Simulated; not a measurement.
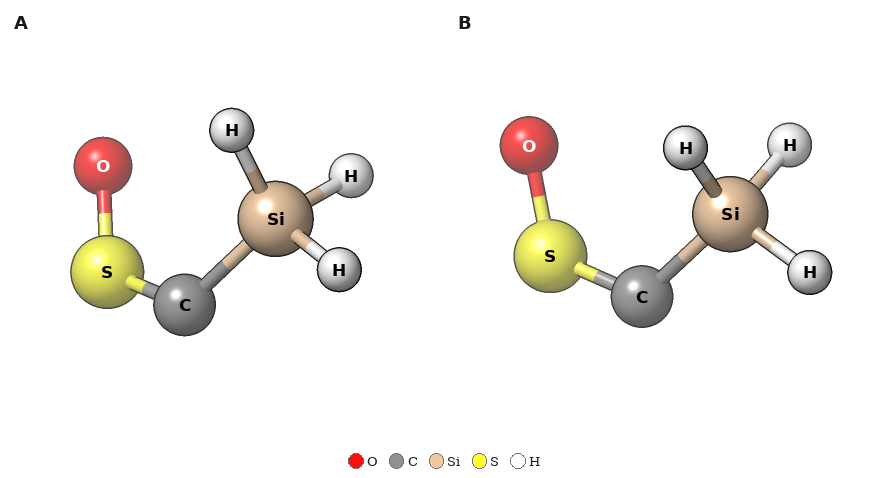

Atoms fade into the background with distance from the viewer. Charge −1, singlet. Computed geometry: PBE0-D4/def2-TZVPD optimisation. No frequency run is at hand to confirm it as a minimum.

Q: Can A be turned into B by a rotation alone?

A: Yes. They are the same structure, CH3OSSi (charge −1), seen from two directions. With point group Cs it is achiral, so its mirror image would be the same too.

Time and hardware: the PBE0-D4/def2-TZVPD run behind this (7 atoms in its input) took 85 s of wall time on 2 threads of Arm Neoverse V2. The host was shared, so the time is rough. The program was a development build.
